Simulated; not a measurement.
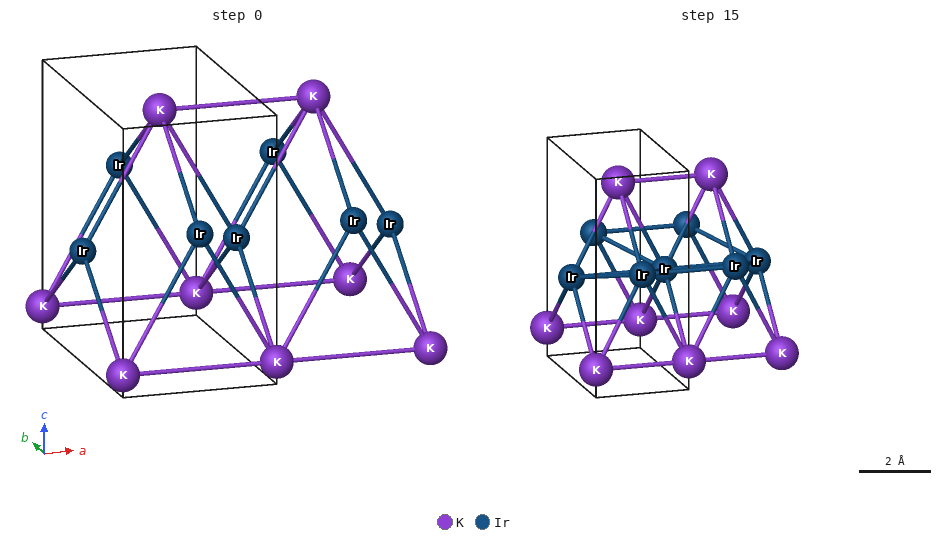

The structure of solid KIr (a generated structure, set up in Pmmn) before (left) and after (right) a relaxation, at one scale.

A ball-and-stick model of the cell of the calculation, repeated 2 × 1 × 1 with one cell outlined, seen slightly off an axis.

The calculation used DFT PBE, scalar-relativistic, plane waves, PAW. Set-up: plane-wave cutoff 420 eV; k-point mesh 10 × 6 × 6; occupations gaussian; smearing width 0.1 eV; collinear spin; cell and atoms relaxed; force threshold 0.01 eV/Å; at most 80 steps.

Summarise the run.

Answer. The run was cut off at its time limit before the relaxation converged, so the last structure is only a point on the way. The largest moves relative to the cell, 0.29 Å, are those of K atoms. By element the largest moves are K 0.29 Å, Ir 0.25 Å. The volume changes by −70.2 %, with a 4.600 → 2.779 Å (−39.6 %), b 7.511 → 4.559 Å (−39.3 %), c 7.967 → 6.472 Å (−18.8 %). Near-neighbour distances that change, for instance: Ir–Ir 4.600 → 2.733 Å, Ir–Ir 4.600 → 2.779 Å, K–K 4.600 → 2.779 Å, Ir–K 4.600 → 3.032 Å. New bonds form, among them: Ir–Ir (4.60 → 2.73 Å). Bond angles that change, for instance: K–K–K 146.4° → 116.0°, K–K–K 109.5° → 92.8°, K–K–K 120.0° → 116.2°. The space group stays Pmmn (No. 59). Over 15 geometry steps the energy falls by 2132 meV per atom. Largest force component: 0.38 eV/Å at the start, 0.13 eV/Å at the end. Pressure: −2.39 GPa at the start and 2.58 GPa at the end. The program noted that the starting moments weren't kept. The run took 37 min on 1 thread of Intel(R) Xeon(R) Processor @ 2.70GHz, with other jobs on the host, peak memory 1.4 GiB.
